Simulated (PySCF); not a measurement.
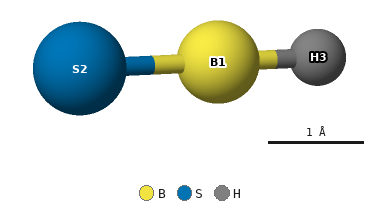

Figure 1. The starting structure (ball-and-stick view, seen at a tilt; atoms are numbered from 1 in the order of the input).

## Geometry relaxation, with input and output: BHS

- system: BHS (hydrogen boron sulfide), SMILES B=S
- method: HF/6-31G*, RHF (PySCF 2.14.0)

The geometry comes from this level: GFN2-xTB symmetrised. Figures and captions count atoms from 1; the log counts them from 0 in places.

### Input (run.py)
```python
# hydrogen boron sulfide
import numpy
from pyscf import gto, symm
from pyscf.hessian import thermo
from pyscf.geomopt.geometric_solver import kernel as optimise

mol = gto.Mole()
mol.atom = 'B 0.000000 0.000000 -0.149198; S 0.000000 0.000000 1.442636; H 0.000000 0.000000 -1.293438'
mol.basis = '6-31g*'
mol.verbose = 3
mol.max_memory = 1860
mol.build()

hf = mol.RHF()
hf.conv_tol = 1e-10
converged, mol_eq = optimise(hf, maxsteps=80)
print('converged:', converged)
print(mol_eq.tostring())

hf.reset(mol_eq)
mol = mol_eq
hf.kernel()
energy = hf.e_tot
print('Final energy', energy)
hess = hf.Hessian().kernel()
modes = thermo.harmonic_analysis(mol, hess)
print('frequencies (1/cm)', numpy.round(modes['freq_wavenumber'], 1))
symm.geom.TOLERANCE = 1e-3  # for the symmetry number
th = thermo.thermo(hf, modes['freq_au'], 298.15, 101325)
thermo.dump_thermo(mol, th)
```

Run on 1 thread of Intel Xeon (Granite Rapids), 64 GiB of memory available, shared host.

Run as:
```bash
OMP_NUM_THREADS=1 python run.py
```

### What the program printed
```
#|     Arguments passed to driver run_optimizer():      |#
customengine              <pyscf.geomopt.geometric_solver.PySCFEngine object>
maxiter                   80
----------------------------------------------------------
Custom engine selected.
Bonds will be generated from interatomic distances less than 1.20 times sum of covalent radii
9 internal coordinates being used (instead of 9 Cartesians)
Internal coordinate system (atoms numbered from 1):
Distance 1-2
Distance 1-3
LinearAngleX 2-1-3
LinearAngleY 2-1-3
Translation-X 1-3
Translation-Y 1-3
Translation-Z 1-3
Rotation-A 1-3
Rotation-B 1-3
Rotation-C 1-3
<class 'geometric.internal.Distance'> : 2
<class 'geometric.internal.LinearAngle'> : 2
<class 'geometric.internal.TranslationX'> : 1
<class 'geometric.internal.TranslationY'> : 1
<class 'geometric.internal.TranslationZ'> : 1
<class 'geometric.internal.RotationA'> : 1
<class 'geometric.internal.RotationB'> : 1
<class 'geometric.internal.RotationC'> : 1
> ===== Optimization Info: ====
> Job type: Energy minimization
> Maximum number of optimization cycles: 80
> Initial / maximum trust radius (Angstrom): 0.100 / 0.300
> Convergence Criteria:
> Will converge when all 5 criteria are reached:
>  |Delta-E| < 1.00e-06
>  RMS-Grad  < 3.00e-04
>  Max-Grad  < 4.50e-04
>  RMS-Disp  < 1.20e-03
>  Max-Disp  < 1.80e-03
> === End Optimization Info ===

Geometry optimization cycle 1
Cartesian coordinates (Angstrom)
 Atom        New coordinates             dX        dY        dZ
   B   0.000000   0.000000  -0.149198    0.000000  0.000000  0.000000
   S   0.000000   0.000000   1.442636    0.000000  0.000000  0.000000
   H   0.000000   0.000000  -1.293438    0.000000  0.000000  0.000000

WARN: Mole.unit (angstrom) is changed to Bohr

converged SCF energy = -422.790047651812
--------------- RHF_Scanner gradients ---------------
         x                y                z
0 B    -0.0000000000     0.0000000000    -0.0087740550
1 S     0.0000000000    -0.0000000000    -0.0051701529
2 H    -0.0000000000    -0.0000000000     0.0139442078
----------------------------------------------
cycle 1: E = -422.790047652  dE = -422.79  norm(grad) = 0.0172672
Step    0 : Gradient = 9.969e-03/1.394e-02 (rms/max) Energy = -422.7900476518
Hessian Eigenvalues: 5.00000e-02 5.00000e-02 5.00000e-02 ... 1.60000e-01 2.92279e-01 5.28297e-01

Geometry optimization cycle 2
Cartesian coordinates (Angstrom)
 Atom        New coordinates             dX        dY        dZ
   B   0.000000  -0.000000  -0.142509    0.000000 -0.000000  0.006689
   S  -0.000000   0.000000   1.454504   -0.000000  0.000000  0.011868
   H   0.000000  -0.000000  -1.311995    0.000000 -0.000000 -0.018557
converged SCF energy = -422.790363755953
--------------- RHF_Scanner gradients ---------------
         x                y                z
0 B     0.0000000000    -0.0000000000     0.0014774733
1 S    -0.0000000000     0.0000000000    -0.0000358999
2 H    -0.0000000000     0.0000000000    -0.0014415734
----------------------------------------------
cycle 2: E = -422.790363756  dE = -0.000316104  norm(grad) = 0.00206455
Step    1 : Displace = 1.329e-02/1.856e-02 (rms/max) Trust = 1.000e-01 (=) Grad = 1.192e-03/1.477e-03 (rms/max) E (change) = -422.7903637560 (-3.161e-04) Quality = 0.883
Hessian Eigenvalues: 5.00000e-02 5.00000e-02 5.00000e-02 ... 1.60000e-01 3.22492e-01 5.24568e-01

Geometry optimization cycle 3
Cartesian coordinates (Angstrom)
 Atom        New coordinates             dX        dY        dZ
   B   0.000000  -0.000000  -0.143309   -0.000000  0.000000 -0.000801
   S  -0.000000   0.000000   1.453740    0.000000 -0.000000 -0.000764
   H   0.000000  -0.000000  -1.310430   -0.000000  0.000000  0.001565
converged SCF energy = -422.790367159742
--------------- RHF_Scanner gradients ---------------
         x                y                z
0 B    -0.0000000000    -0.0000000000     0.0000747279
1 S     0.0000000000     0.0000000000     0.0000034616
2 H     0.0000000000     0.0000000000    -0.0000781895
----------------------------------------------
cycle 3: E = -422.79036716  dE = -3.40379e-06  norm(grad) = 0.000108212
Step    2 : Displace = 1.107e-03/1.565e-03 (rms/max) Trust = 1.414e-01 (+) Grad = 6.248e-05/7.819e-05 (rms/max) E (change) = -422.7903671597 (-3.404e-06) Quality = 1.056
Hessian Eigenvalues: 5.00000e-02 5.00000e-02 5.00000e-02 ... 1.60000e-01 3.04986e-01 5.24625e-01

Geometry optimization cycle 4
Cartesian coordinates (Angstrom)
 Atom        New coordinates             dX        dY        dZ
   B   0.000000   0.000000  -0.143353    0.000000  0.000000 -0.000044
   S  -0.000000   0.000000   1.453692   -0.000000 -0.000000 -0.000048
   H   0.000000  -0.000000  -1.310339    0.000000  0.000000  0.000092
converged SCF energy = -422.79036716972
--------------- RHF_Scanner gradients ---------------
         x                y                z
0 B    -0.0000000000     0.0000000000    -0.0000005283
1 S     0.0000000000    -0.0000000000     0.0000000440
2 H    -0.0000000000     0.0000000000     0.0000004843
----------------------------------------------
cycle 4: E = -422.79036717  dE = -9.97858e-09  norm(grad) = 7.17979e-07
```

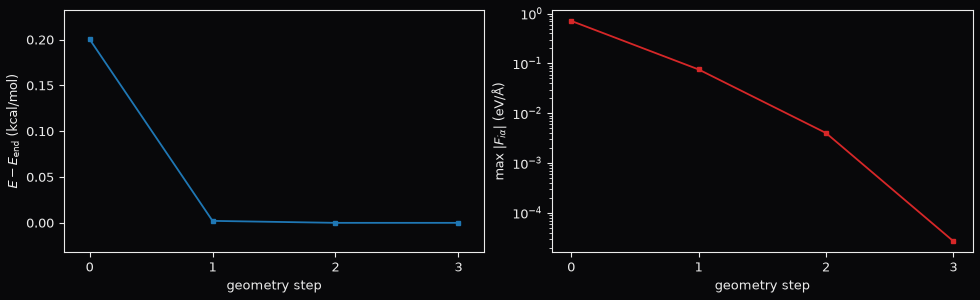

Figure 2. Progress of the relaxation, step by step (steps are counted from 0).

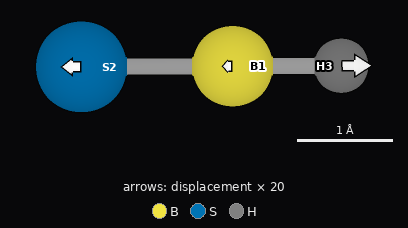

Figure 3. The starting structure with the displacements as white arrows, magnified 20 times (ball-and-stick view, seen at a tilt). The two geometries are laid on each other by the best rigid fit. The largest move after the best rigid fit is that of H3, 0.017 Å. Largest moves by element: H 0.017 Å, S 0.011 Å, B 0.006 Å. Among the contacts that change: B1–H3 1.144 → 1.167 Å, B1–S2 1.592 → 1.597 Å. Over 3 geometry steps the energy falls by 0.20 kcal/mol. The largest force component goes from 0.72 to under 0.0001 eV/Å. (Atoms are counted from 1 in the order of the input.)

```
Step    3 : Displace = 6.484e-05/9.168e-05 (rms/max) Trust = 2.000e-01 (+) Grad = 4.145e-07/5.283e-07 (rms/max) E (change) = -422.7903671697 (-9.979e-09) Quality = 0.994
Hessian Eigenvalues: 5.00000e-02 5.00000e-02 5.00000e-02 ... 1.60000e-01 3.04986e-01 5.24625e-01
Converged! =D

converged: True
B           0.00000000        0.00000000       -0.14335340
S          -0.00000000        0.00000000        1.45369195
H           0.00000000       -0.00000000       -1.31033855
converged SCF energy = -422.79036716972
Final energy -422.7903671697202
frequencies (1/cm) [ 777.7  777.7 1254.5 2989.1]
temperature 298.1500 [K]
pressure 101325.00 [Pa]
Rotational constants [GHz] inf 19.35542 19.35542
Symmetry number 1
Zero-point energy (ZPE) 0.01321 [Eh]   34685.353 [J/mol]
                           tot       elec      trans        rot        vib
Entropy [J/mol/K]       214.238      0.000    155.906     56.300      2.031
Cv [J/mol/K]             27.265      0.000     12.472      8.314      6.479
Cp [J/mol/K]             35.580      0.000     20.786      8.314      6.479
Internal energy [J/mol]                      3718.434   2478.956  35167.529
Internal energy [Eh]   -422.77461  -422.79037
Enthalpy [J/mol]                             6197.391   2478.956  35167.529
Enthalpy [Eh]          -422.77367
Gibbs free energy [J/mol]                  -40286.112 -14306.889  34561.866
Gibbs free energy [Eh] -422.79800
```

### Trajectory as extended XYZ (Å, eV, eV/Å), 4 frames, from step=0 to step=3
```
3
Properties=species:S:1:pos:R:3:forces:R:3 step=0 energy=-11504.70329
B     0.0000    0.0000   -0.1492    0.0000   0.0000   0.4512
S     0.0000    0.0000    1.4426    0.0000   0.0000   0.2659
H     0.0000    0.0000   -1.2934    0.0000   0.0000  -0.7170
3
Properties=species:S:1:pos:R:3:forces:R:3 step=1 energy=-11504.71189
B     0.0000    0.0000   -0.1425    0.0000   0.0000  -0.0760
S     0.0000    0.0000    1.4545    0.0000   0.0000   0.0018
H     0.0000    0.0000   -1.3120    0.0000   0.0000   0.0741
3
Properties=species:S:1:pos:R:3:forces:R:3 step=2 energy=-11504.71198
B     0.0000    0.0000   -0.1433    0.0000   0.0000  -0.0038
S     0.0000    0.0000    1.4537    0.0000   0.0000  -0.0002
H     0.0000    0.0000   -1.3104    0.0000   0.0000   0.0040
3
Properties=species:S:1:pos:R:3:forces:R:3 step=3 energy=-11504.71198
B     0.0000    0.0000   -0.1434    0.0000   0.0000   0.0000
S     0.0000    0.0000    1.4537    0.0000   0.0000   0.0000
H     0.0000    0.0000   -1.3103    0.0000   0.0000   0.0000
```

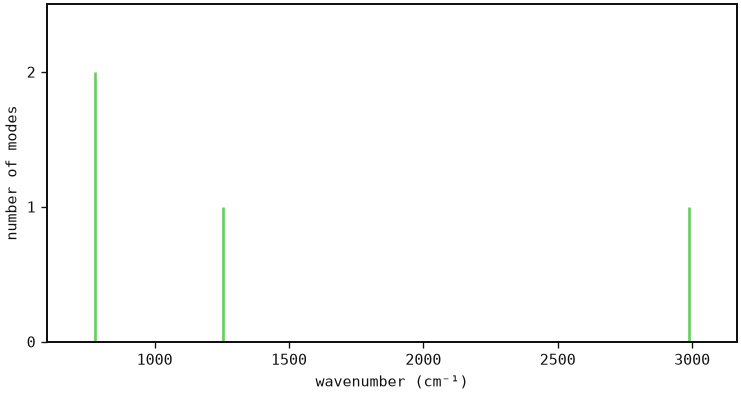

Figure 4. Harmonic vibrational wavenumbers from the force constants; neighbouring modes closer than 10 cm⁻¹ are counted in one stick. 4 modes from 778 to 2989 cm⁻¹, none imaginary.

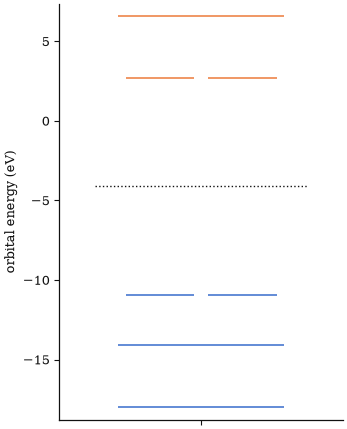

Figure 5. Orbital energies near the frontier; the dotted line parts filled from empty levels, and levels within 0.02 eV of each other stand side by side. Highest filled −10.93 eV, lowest empty 2.69 eV, 13.62 eV apart.

### Key numbers

```json
{"quantity": "outcome", "value": "converged"}
{"quantity": "total energy", "value": "−422.790367 hartree"}
{"quantity": "basis functions", "value": "34"}
{"quantity": "HOMO", "value": "−10.93 eV"}
{"quantity": "LUMO", "value": "2.69 eV"}
{"quantity": "zero-point energy", "value": "0.013211 hartree"}
{"quantity": "dipole moment", "value": "2.19 D"}
{"quantity": "wavenumbers, lowest and highest", "value": "778 and 2989 cm⁻¹"}
{"quantity": "wall time", "value": "4.8 s"}
{"quantity": "peak memory", "value": "0.14 GiB"}
```
